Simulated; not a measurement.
# The potential step between two gates: 1T-MgF2 bilayer, AA

Two oppositely charged gates put a neutral stack in a displacement field D. The voltage between them is D/ε₀ times an electrical distance, shorter than the real one because the stack screens.

Set-up. Plane waves with PAW datasets (the program's set soft_2), PBE-D3(BJ); isolated slab, charged sheets 5 Å from the outer atoms behind model barriers, atoms held. Voltages count from the uncharged case.

```
  run  D/ε₀ (V/nm)  step in an electron's potential, upper less lower gate (eV)
run 1       −3.619                                                       −4.438
run 2       −1.810                                                       −2.219
run 3        0.000                                                        0.000
run 4        1.810                                                        2.219
run 5        3.619                                                        4.438
run 6        5.428                                                            ?
```

Q: Estimate the withheld value from the rows shown.

A least-squares line through the 5 rows shown has slope 1.2262 and intercept 0.0000; no row lies more than 0.001 eV off it. The size of the slope, 1.226 nm, is the electrical distance; the sheets are 1.634 nm apart, and screening reaches beyond the outer atoms. At 5.428 it gives 1.2262 × 5.428 + 0.0000 = 6.656 eV, beyond the rows fitted. Rounding and scatter of the rows alone allow about ±0.002 eV there.

The run itself gives 6.655 eV: a miss of −0.001 eV, or 0.0 % of the value. Screening stays linear to within 1 % over this range.

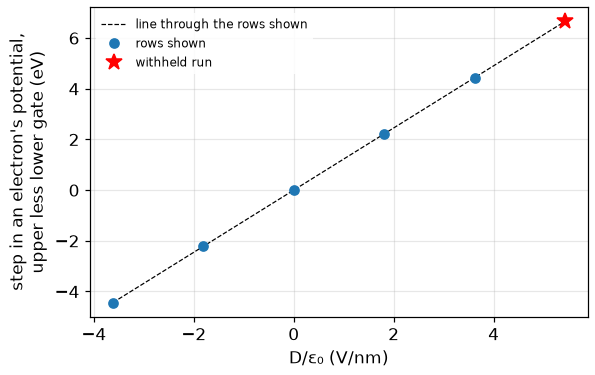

The fit and the withheld run.

**Limits.** The gates are model sheets, not atoms.

Measured cost of this study's runs, whether or not they are used above (PBE-D3(BJ), MgF2, 6 atoms, cutoff 420 eV), all on 4 threads of Intel Xeon Platinum 8375C at 2.90GHz (Ice Lake), shared host:

| run | k-mesh | runs | wall time |
| --- | --- | --- | --- |
| cell relaxation | 12×12×1 | 1 | 14 s |
| SCF, bands and DOS | 30×30×1 | 3 | 29 to 33 s each |
| SCF and bands | 30×30×1 | 3 | 30 to 35 s each |

[Logs are printed without paths, hosts, clocks, repeated set-up lines and the standing remarks that a program may print on its own settings, such as how far it seeks lower states.]
